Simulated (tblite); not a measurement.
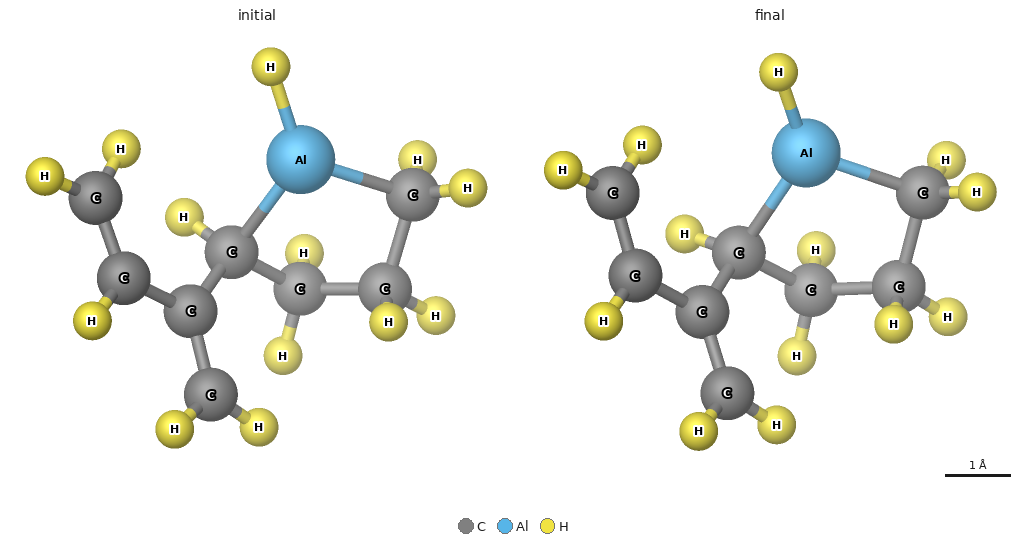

The structure of C8H13Al before (left) and after (right) a relaxation, at one scale.

Style: ball-and-stick. Shown at a tilt.

These are results of GFN2-xTB geometry optimisation, gas phase in tblite 0.8.0, not measurements. 

**Summarise the run.**

The atom that moves furthest after the best rigid fit is an H atom (0.35 Å). Largest moves by element: H 0.35 Å, Al 0.25 Å, C 0.12 Å. Among the contacts that change: C–C 1.483 → 1.538 Å, Al–H 1.578 → 1.539 Å, C–H 1.122 → 1.094 Å, C–C 1.470 → 1.498 Å. Bond angles that change, for instance: Al–C–H 104.5° → 115.1°, H–C–H 115.7° → 105.4°, C–C–H 117.2° → 108.5°. The energy falls by 13.9 kcal/mol in 73 geometry steps.

Timing: the GFN2-xTB geometry optimisation behind this (22 atoms in its input) needed 0.68 s on one thread of Arm Neoverse V1, with a peak memory of 0.18 GiB. The host was shared, so the time is rough.
